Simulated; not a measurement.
**Simulated STM of Al(331)**

What would an STM show on Al(331) at several biases?

Main program and level: unnamed code; plane-wave DFT, PBE, built-in PAW, in the first sound run; inputs show where later runs differ.

## (1) The starting structure

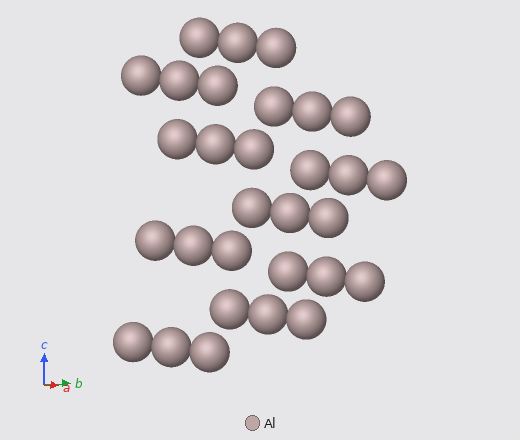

The starting structure, seen from the side, with the c axis up (aluminium light grey). 3×1×1 cells are drawn.

The cell holds 10 atoms: 10 Al. Its edges and angles: a = 2.864 Å, b = 6.404 Å, c = 25.362 Å, α = 90.0°, β = 90.0°, γ = 102.9°. Vacuum lies along c.

## (2) Relaxation

The structure is relaxed first, because levels and dipoles at a surface follow the positions of the outer atoms.

The input, input.yaml:

```yaml
crystal:
  lattice:
    - [2.86378246, 0.0, 0.0]
    - [-1.43189123, 6.24146918, 0.0]
    - [0.0, 0.0, 25.3622034996]
  atoms:
    - { symbol: Al, position: [0.05263158, 0.10526316, 0.3351443813] }
    - { symbol: Al, position: [0.73684211, 0.47368421, 0.3717789632] }
    - { symbol: Al, position: [0.42105263, 0.84210526, 0.4084135452] }
    - { symbol: Al, position: [0.10526316, 0.21052632, 0.4450481271] }
    - { symbol: Al, position: [0.78947368, 0.57894737, 0.481682709] }
    - { symbol: Al, position: [0.47368421, 0.94736842, 0.518317291] }
    - { symbol: Al, position: [0.15789474, 0.31578947, 0.5549518729] }
    - { symbol: Al, position: [0.84210526, 0.68421053, 0.5915864548] }
    - { symbol: Al, position: [0.52631579, 0.05263158, 0.6282210368] }
    - { symbol: Al, position: [0.21052632, 0.42105263, 0.6648556187] }
kpoints:
  mp_grid: { grid: [10, 5, 1] }
hamiltonian:
  xc: pbe
scf:
  occupations: { method: fermi_dirac, width: 0.1 }
  convergence: { dr2_threshold: 1.0e-08 }
efield:
  axis: 3
  dipole_correction: true
  ramp_position: 0.97
  ramp_width: 0.06
relax:
  f_tol: 0.015
  max_steps: 90
  constraints: [{ sites: [0, 1, 2] }]
output:
  write_potential: true
  write_density: true
  volumetric_format: npy
```

Started as:

```bash
> dft run input.yaml --threads 2 --pin off --max-ram 3072MiB --backend cpu --events-out ev --progress --plain --runs-dir out
```

Numbers of over 12 decimals in the logs are rounded to 6 here.

The log of the run:

```text
Warning: crystal.symmetry: narrowed to the stabiliser of the k-point mesh — unitary ops 2 → 1; excluded 1 operation that carries a point of the 10×5×1 mesh (shift [0, 0, 0]) off the mesh (the run samples exactly the mesh kpoints.mp_grid names, as under crystal.symmetry.detect: false, and its converged state has the mesh's symmetry, not the crystal's; ε∞, the Born charges and the force constants of a linear response (`dielectric:` by the response, `phonons.method: dfpt`) are averaged over those of the crystal's operations that the state keeps within a tolerance, where `mesh_tensors`, `unaveraged_element` or `gamma_mean_max_change_ev_ang2` stands beside them; [rest of the remark cut]
Engine: dft, x86_64-unknown-linux-gnu
Pseudopotentials: kind: paw
Pseudopotential: Al, paw, valence charge 3, recommended cutoff 420 eV (normal), Al.paw
Functional definition: PBE
  parameter kappa = 0.804
  parameter beta = 0.066725
  exchange = pbe_x(kappa = kappa, mu = beta*pi^2/3)
  correlation = pbe_c(beta = beta)
Crystal: 10 atoms, lattice volume = 453.329 Å³
Basis set: ecut = 420 eV, 8849 PW (Γ), exchange–correlation on 40×90×360 points (8 copies of the dense FFT grid, shifted against one another)
Bands: 25, of which v1, the nominal top of the filled ones, is band 15 counted from 1 (14 counted from 0)
Symmetry: 1 space group operations
k-points: 26 of 50 (time reversal used)
Non-local potential: Al, projectors of the file, l = 0: 2, l = 1: 2, l = 2: 1
PAW form: soft (Blöchl's): semilocal exchange-correlation on the pseudo side does not see the compensation charge
PAW one-centre angular grid: Al, 110 points (default); XC on 64 Gauss nodes
Initial density: superposition of atomic densities (neutral atoms: chi_scale 0, normalization atom), corrected by the library's trained network
Initial wavefunctions: pseudopotential atomic-orbital guess
Functional: x = pbe(κ = 0.804, μ = 0.219515), c = pbe(β = 0.066725)
SCF iter   1: F=—  HF=-5372.894169 eV  |F-HF|=—  |Δ(HF+E_count)|=         —  Δρ=1.12e-3  dr2=2.10e-2  ethr=1.77e-3  p=0.000 e·Å  D=2.37e-14 V/Å  ΔV_dip=-0.00 eV  dr2_dipole=5.16e-8  V_vac-E_F(+/−)=3.95/3.95 eV  ⟨swp⟩=11.8  Hψ=4820  notcnv=0  defer=1
efield: sawtooth ramp at fractional position 0.9700 (set: `efield.ramp_position`, or a place that a band, a saddle search or an elastic batch's reference lends), width 0.0600; the density the first Hamiltonian is built on has a dipole p = 0.000 e·Å; the dipole correction subtracts the counter field D = 2.37e-14 V/Å, which shifts the + side's vacuum level by -0.00 eV against the − side's; the planar-averaged density in the ramp window peaks in size at 7.9e-6 e/Å³
preconditioner: auto → LDOS  [metal: Δε(μ)=0.044 eV  Ē_g=6.205 eV  σ=0.100 eV  W_gap=0.11  n_scr=36 (ndim 8)  ℏωp=9.6 eV  f_vac=0.509  D(μ)=4.36/eV (n_scr^D=24)  β→1.0]
SCF iter   2: F=—  HF=-5372.894494 eV  |F-HF|=—  |Δ(HF+E_count)|=   3.25e-4  Δρ=2.69e-4  dr2=5.99e-4  ethr=7.00e-5  p=0.000 e·Å  D=1.05e-7 V/Å  ΔV_dip=-0.00 eV  dr2_dipole=1.71e-7  V_vac-E_F(+/−)=4.00/4.00 eV  ⟨swp⟩=3.0  Hψ=1343  notcnv=0  defer=11
SCF iter   3: F=—  HF=-5372.894688 eV  |F-HF|=—  |Δ(HF+E_count)|=   1.94e-4  Δρ=8.20e-5  dr2=1.26e-4  ethr=2.00e-6  p=0.000 e·Å  D=3.02e-6 V/Å  ΔV_dip=-0.00 eV  dr2_dipole=7.24e-9  V_vac-E_F(+/−)=4.00/4.00 eV  ⟨swp⟩=2.3  Hψ=1087  notcnv=0  defer=11
SCF iter   4: F=—  HF=-5372.894690 eV  |F-HF|=—  |Δ(HF+E_count)|=   2.71e-6  Δρ=2.22e-5  dr2=8.22e-6  ethr=4.20e-7  p=-0.000 e·Å  D=-3.55e-8 V/Å  ΔV_dip=0.00 eV  dr2_dipole=1.42e-9  V_vac-E_F(+/−)=4.00/4.00 eV  ⟨swp⟩=2.5  Hψ=1001  notcnv=0  defer=11
SCF iter   5: F=—  HF=-5372.894689 eV  |F-HF|=—  |Δ(HF+E_count)|=   8.72e-7  Δρ=5.64e-6  dr2=2.89e-7  ethr=2.74e-8  p=0.000 e·Å  D=2.89e-7 V/Å  ΔV_dip=-0.00 eV  dr2_dipole=6.83e-10  V_vac-E_F(+/−)=4.00/4.00 eV  ⟨swp⟩=2.6  Hψ=1106  notcnv=0  defer=12
SCF iter   6: F=—  HF=-5372.894690 eV  |F-HF|=—  |Δ(HF+E_count)|=   3.18e-7  Δρ=1.30e-6  dr2=1.61e-8  ethr=9.64e-10  p=-0.000 e·Å  D=-1.83e-7 V/Å  ΔV_dip=0.00 eV  dr2_dipole=1.78e-11  V_vac-E_F(+/−)=4.00/4.00 eV  ⟨swp⟩=2.7  Hψ=1222  notcnv=0  defer=12
SCF iter   7: F=-5372.894690 eV  HF=-5372.894690 eV  |F-HF|=3.13e-9  |Δ(HF+E_count)|=   2.99e-8  Δρ=3.30e-7  dr2=1.14e-9  ethr=3.33e-11  p=-0.000 e·Å  D=-6.45e-8 V/Å  ΔV_dip=0.00 eV  dr2_dipole=2.85e-12  V_vac-E_F(+/−)=4.00/4.00 eV  ⟨swp⟩=10.1  Hψ=4275  notcnv=0
SCF 1 converged in 7 iterations: F = -5372.894690 eV  dr2 = 1.14e-9
  greatest PAW one-centre occupation: 0.483 electrons in one spin orbital (limit 2), on the Al atom at site 9 (counted from 0), in its partial waves of l = 0
relax step   1: F+E_penalty+E_count = -5372.89468977 eV  Δ(F+E_penalty+E_count) = +0.000e0 eV  max|allowed force component| = 2.690e-1 eV/Å  Δτ_max = 0.0000 Å  (7 SCF iters, accepted)
Initial density: handed on by an earlier stage of this run
Initial wavefunctions: those handed on with the density
iter 1 solved again at ethr=8.51e-5 eV; its pass at ethr=3.10e-3 eV (dr2=2.55e-2 eV) is discarded
SCF iter   1: F=—  HF=-5372.930040 eV  |F-HF|=—  |Δ(HF+E_count)|=         —  Δρ=1.22e-3  dr2=4.05e-2  ethr=8.51e-5  p=-0.000 e·Å  D=-6.37e-8 V/Å  ΔV_dip=0.00 eV  dr2_dipole=6.81e-3  V_vac-E_F(+/−)=4.01/4.01 eV  ⟨swp⟩=2.5  Hψ=3063  notcnv=0  defer=12
efield: sawtooth ramp at fractional position 0.9700 (set: `efield.ramp_position`, or a place that a band, a saddle search or an elastic batch's reference lends), width 0.0600; the density the first Hamiltonian is built on has a dipole p = -0.000 e·Å; the dipole correction subtracts the counter field D = -6.37e-8 V/Å, which shifts the + side's vacuum level by +0.00 eV against the − side's; the planar-averaged density in the ramp window peaks in size at 9.4e-8 e/Å³
eigensolver tolerance schedule calibrated: the retry pair's looser diagonalisation under-reported the residual by θ = 0.37 (0.24/decade); ethr = c·dr2/N_el runs at the constant in force after the calibration composes with the one it found (an armed cap, an earlier calibration), c = 1.8e-2
preconditioner: auto → LDOS  [metal: Δε(μ)=0.011 eV  Ē_g=6.227 eV  σ=0.100 eV  W_gap=0.03  n_scr=36 (ndim 8)  ℏωp=9.6 eV  f_vac=0.513  D(μ)=4.33/eV (n_scr^D=24)  β→1.0]
SCF iter   2: F=—  HF=-5372.925546 eV  |F-HF|=—  |Δ(HF+E_count)|=   4.49e-3  Δρ=4.89e-4  dr2=2.76e-3  ethr=2.41e-5  p=0.003 e·Å  D=1.05e-3 V/Å  ΔV_dip=-0.03 eV  dr2_dipole=1.34e-5  V_vac-E_F(+/−)=3.99/4.01 eV  ⟨swp⟩=2.3  Hψ=1082  notcnv=0  defer=12
[...]
preconditioner: auto → LDOS  [metal: Δε(μ)=0.013 eV  Ē_g=6.220 eV  σ=0.100 eV  W_gap=0.03  n_scr=36 (ndim 8)  ℏωp=9.6 eV  f_vac=0.512  D(μ)=4.30/eV (n_scr^D=24)  β→1.0]
SCF iter   2: F=—  HF=-5372.927478 eV  |F-HF|=—  |Δ(HF+E_count)|=   5.26e-4  Δρ=1.43e-4  dr2=2.86e-4  ethr=1.05e-5  p=0.001 e·Å  D=5.53e-4 V/Å  ΔV_dip=-0.01 eV  dr2_dipole=4.32e-7  V_vac-E_F(+/−)=4.00/4.01 eV  ⟨swp⟩=2.7  Hψ=1224  notcnv=0  defer=12
SCF iter   3: F=—  HF=-5372.927484 eV  |F-HF|=—  |Δ(HF+E_count)|=   5.89e-6  Δρ=3.40e-5  dr2=2.30e-5  ethr=9.55e-7  p=0.002 e·Å  D=7.17e-4 V/Å  ΔV_dip=-0.02 eV  dr2_dipole=9.02e-7  V_vac-E_F(+/−)=4.00/4.01 eV  ⟨swp⟩=2.5  Hψ=1059  notcnv=0  defer=12
SCF iter   4: F=—  HF=-5372.927562 eV  |F-HF|=—  |Δ(HF+E_count)|=   7.83e-5  Δρ=7.19e-6  dr2=7.86e-7  ethr=7.67e-8  p=0.002 e·Å  D=7.24e-4 V/Å  ΔV_dip=-0.02 eV  dr2_dipole=3.97e-8  V_vac-E_F(+/−)=4.00/4.01 eV  ⟨swp⟩=2.5  Hψ=1090  notcnv=0  defer=12
SCF iter   5: F=—  HF=-5372.927551 eV  |F-HF|=—  |Δ(HF+E_count)|=   1.14e-5  Δρ=1.83e-6  dr2=3.54e-8  ethr=2.62e-9  p=0.002 e·Å  D=7.48e-4 V/Å  ΔV_dip=-0.02 eV  dr2_dipole=4.16e-9  V_vac-E_F(+/−)=3.99/4.01 eV  ⟨swp⟩=2.6  Hψ=1152  notcnv=0  defer=12
SCF iter   6: F=-5372.927551 eV  HF=-5372.927551 eV  |F-HF|=7.12e-9  |Δ(HF+E_count)|=   4.35e-8  Δρ=5.64e-7  dr2=3.72e-9  ethr=3.33e-11  p=0.002 e·Å  D=7.58e-4 V/Å  ΔV_dip=-0.02 eV  dr2_dipole=2.51e-11  V_vac-E_F(+/−)=3.99/4.01 eV  ⟨swp⟩=9.9  Hψ=4294  notcnv=0
SCF 3 converged in 6 iterations: F = -5372.927551 eV  dr2 = 3.72e-9
relax step   3: F+E_penalty+E_count = -5372.92755099 eV  Δ(F+E_penalty+E_count) = -2.043e-3 eV  max|allowed force component| = 1.924e-2 eV/Å  Δτ_max = 0.0338 Å  (6 SCF iters, accepted)
SCF iter   1: F=—  HF=-5372.927632 eV  |F-HF|=—  |Δ(HF+E_count)|=         —  Δρ=1.09e-4  dr2=2.19e-4  ethr=9.02e-6  p=0.002 e·Å  D=7.58e-4 V/Å  ΔV_dip=-0.02 eV  dr2_dipole=3.37e-5  V_vac-E_F(+/−)=3.99/4.01 eV  ⟨swp⟩=2.0  Hψ=1690  notcnv=0  defer=12
efield: sawtooth ramp at fractional position 0.9700 (set: `efield.ramp_position`, or a place that a band, a saddle search or an elastic batch's reference lends), width 0.0600; the density the first Hamiltonian is built on has a dipole p = 0.002 e·Å; the dipole correction subtracts the counter field D = 7.58e-4 V/Å, which shifts the + side's vacuum level by -0.02 eV against the − side's; the planar-averaged density in the ramp window peaks in size at 6.9e-8 e/Å³
preconditioner: auto → LDOS  [metal: Δε(μ)=0.016 eV  Ē_g=6.222 eV  σ=0.100 eV  W_gap=0.04  n_scr=36 (ndim 8)  ℏωp=9.6 eV  f_vac=0.512  D(μ)=4.30/eV (n_scr^D=24)  β→1.0]
SCF iter   2: F=—  HF=-5372.927599 eV  |F-HF|=—  |Δ(HF+E_count)|=   3.34e-5  Δρ=3.40e-5  dr2=1.39e-5  ethr=7.31e-7  p=0.002 e·Å  D=7.25e-4 V/Å  ΔV_dip=-0.02 eV  dr2_dipole=6.72e-7  V_vac-E_F(+/−)=3.99/4.01 eV  ⟨swp⟩=2.4  Hψ=1146  notcnv=0  defer=12
SCF iter   3: F=—  HF=-5372.927676 eV  |F-HF|=—  |Δ(HF+E_count)|=   7.68e-5  Δρ=8.64e-6  dr2=1.40e-6  ethr=4.65e-8  p=0.002 e·Å  D=6.92e-4 V/Å  ΔV_dip=-0.02 eV  dr2_dipole=1.37e-8  V_vac-E_F(+/−)=3.99/4.01 eV  ⟨swp⟩=2.2  Hψ=1049  notcnv=0  defer=12
SCF iter   4: F=—  HF=-5372.927665 eV  |F-HF|=—  |Δ(HF+E_count)|=   1.04e-5  Δρ=1.87e-6  dr2=4.27e-8  ethr=4.68e-9  p=0.002 e·Å  D=6.97e-4 V/Å  ΔV_dip=-0.02 eV  dr2_dipole=5.26e-10  V_vac-E_F(+/−)=3.99/4.01 eV  ⟨swp⟩=2.3  Hψ=1044  notcnv=0  defer=12
SCF iter   5: F=-5372.927665 eV  HF=-5372.927665 eV  |F-HF|=6.38e-9  |Δ(HF+E_count)|=   5.80e-8  Δρ=4.38e-7  dr2=2.02e-9  ethr=3.33e-11  p=0.002 e·Å  D=6.96e-4 V/Å  ΔV_dip=-0.02 eV  dr2_dipole=1.70e-13  V_vac-E_F(+/−)=3.99/4.01 eV  ⟨swp⟩=9.9  Hψ=4289  notcnv=0
SCF 4 converged in 5 iterations: F = -5372.927665 eV  dr2 = 2.02e-9
relax step   4: F+E_penalty+E_count = -5372.92766529 eV  Δ(F+E_penalty+E_count) = -1.143e-4 eV  max|allowed force component| = 2.969e-3 eV/Å  Δτ_max = 0.0080 Å  (5 SCF iters, accepted)
NSCF: frozen V_eff on 26 k-points
the band table was solved once a step of the walk had ended and its energy, with any forces and stress, was formed, with the checks that follow a solve (4924 applications of the Hamiltonian). They found nothing against the state; the energy, forces and stress were not computed again (output.eigenvalues in the input reference)
WARN: The input density's exchange-correlation potential varies sharply where the density is thin. Do not read a vacuum level from v_tot or v_xc, or from such a field of the output density. On a cell that repeats whose density bears no net charge and no dipole along the vacuum's axis use v_es (v_loc + v_h of the components); under efield.dipole_correction with no amplitude use v_es + v_field, which holds any external [...]
SCF converged after 5 iterations
Free energy (F): -5372.927665 eV
Harris-Foulkes:  -5372.927665 eV  (|F-HF|=6.38e-9)
Internal energy: -5372.784198 eV  (E = F + TS)
E sigma→0 (E₀):  -5372.855932 eV
Entropy (-TS):   -0.143468 eV (-14.347 meV/atom)
Fermi energy:    0.413174 eV
Dipole field:    D = 0.000697 V/Å  (p = 0.001746 e·Å, saw-weighted, corrected)
Work function:   Φ+ = 3.9946 eV   Φ− = 4.0122 eV
Levels:          The Fermi level and band energies are counted from a zero that moves with the ramp; work functions are not
--- Per-component energies (eV) ---
  E_band       = -112.532911
  E_kinetic    = 216.668498
  E_local      = -7523.023296  (includes V_loc(G=0)·N_el)
  E_nonlocal   = 104.680065
  E_hartree    = 3703.184682
  E_xc         = -390.912187
  E_vxc        = -280.886501  (∫ρ·V_xc dr)
  E_paw        = -4672.990901  (= ΣΔE_a)
  E_vpaw       = -36.340133  (= ΣTr[D̂ρ^β])
  E_aug_tail   = -0.000021  (compensation charges beyond the density's cutoff)
  E_efield     = 0.000001  (sawtooth field / dipole correction)
  E_vefield    = 0.000061  (∫n·V_field dr)
  E_ewald      = 3189.608962
  E_smearing   = -0.143468  (= −TS)
  E_closure    = 0.000000  (closes the sum)
  Σ components = -5372.927665   (vs F -5372.927665, Δ=0.00e0)
--- Forces (eV/Å), atoms counted from 1 ---
  atom   1  Al    -0.00141949     0.10212371     0.21362915
  atom   2  Al    -0.00102431     0.05161221     0.05882576
  atom   3  Al     0.00208351    -0.15174352    -0.27197176
  atom   4  Al     0.00004860     0.00020318     0.00195045
  atom   5  Al    -0.00000141    -0.00029353    -0.00069663
  atom   6  Al     0.00008142     0.00025408    -0.00296892
  atom   7  Al     0.00002026     0.00115648    -0.00038983
  atom   8  Al     0.00014489    -0.00115504     0.00001306
  atom   9  Al     0.00000762    -0.00199318    -0.00019595
  atom  10  Al     0.00005865    -0.00016727     0.00180766
  max |Σ_I F_I| component: 2.99e-6 eV/Å
--- Band table (eV; the first three rows and the last of 26) ---
  k-point 0: bands = [... 11 lower, -1.7029, -1.6523, -0.6149, 0.9213, 1.0013, 1.6828, 3.4044, 3.4424, ... 6 higher]
  k-point 1: bands = [... 11 lower, -2.0853, -1.0622, -0.2699, 0.4181, 1.2453, 1.8127, 2.2838, 2.5869, ... 6 higher]
  k-point 2: bands = [... 11 lower, -1.5286, -0.8862, -0.1908, 0.0306, 0.3568, 0.7303, 1.9269, 2.3149, ... 6 higher]
  k-point 25: bands = [... 11 lower, -1.2631, -1.0615, -0.5658, -0.3198, 0.0649, 0.6251, 0.6981, 1.1286, ... 6 higher]
--- Relaxed structure (4 steps of the walk, 4 accepted, 0 SCFs on fresh bases) ---
  F+E_penalty+E_count = -5372.92766529 eV   max|allowed force component| = 2.969e-3 eV/Å
  atoms:
    - { symbol: Al, position: [0.05263158, 0.10526316, 0.3351443813] }
    - { symbol: Al, position: [0.736842, 0.47368421, 0.3717789632] }
    - { symbol: Al, position: [0.421053, 0.842105, 0.4084135452] }
    - { symbol: Al, position: [0.105389, 0.210735, 0.444539] }
    - { symbol: Al, position: [0.792069, 0.580704, 0.483003] }
    - { symbol: Al, position: [0.473891, 0.947827, 0.517744] }
    - { symbol: Al, position: [0.161263, 0.319106, 0.554107] }
    - { symbol: Al, position: [0.846601, 0.690147, 0.595591] }
    - { symbol: Al, position: [0.528354, 0.052044, 0.626940] }
    - { symbol: Al, position: [0.206689, 0.408471, 0.661609] }
```

It took 37 s on 2 threads of Intel Xeon 6975P-C (Granite Rapids), shared host; peak memory 0.7 GiB.

The steps of the relaxation:

```
step  energy less that of the first step (eV)  largest force component (eV/Å)
   1                                   0.0000                          0.2690
   2                                  -0.0308                          0.0589
   3                                  -0.0329                          0.0192
   4                                  -0.0330                          0.0030
```

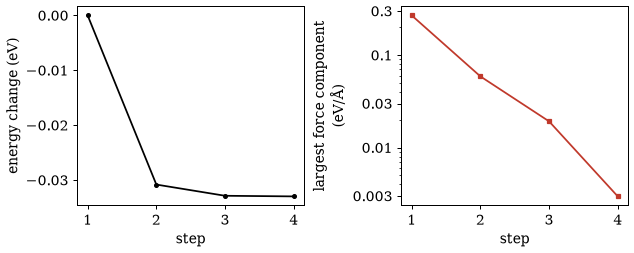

Energy and largest force along the relaxation.

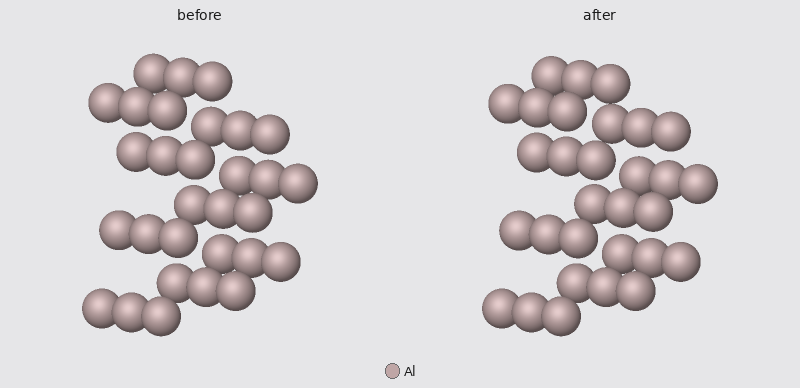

Before and after, at one scale.

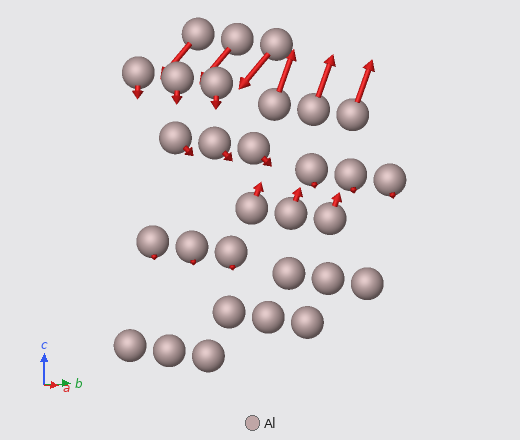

Displacements in the relaxation, exaggerated; the longest in the cell stands for 0.11 Å. 3×1×1 cells are drawn.

The atoms that moved most (Å):

```csv
atom,dx,dy,dz,length
Al10,0.007,-0.079,-0.082,0.114
Al8,0.004,0.037,0.102,0.108
Al5,0.005,0.011,0.033,0.036
Al9,0.007,-0.004,-0.032,0.033
Al7,0.005,0.021,-0.021,0.030
Al6,0.000,0.003,-0.015,0.015
Al4,0.000,0.001,-0.013,0.013
```

This step gave:

```yaml
energy_at_zero_smearing: -5372.8559 eV
work_function_upper_face: 3.995 eV
dipole_along_the_normal: 0.001746 e·Å
```

The relaxation took 4 steps and lowered the energy by 0.033 eV; the largest force on the free atoms ends at 0.0030 eV/Å.

The work function of the upper face is 3.99 eV.

(Part 1 of 3 ends here.)

[Logs are printed without paths, hosts, clocks, repeated set-up lines and the standing remarks that a program may print on its own settings, such as how far it seeks lower states.]

[Hosts, paths, dates, database ids (printed as entryN), source tags and the programs' standing remarks are cut or masked in the printed files.]
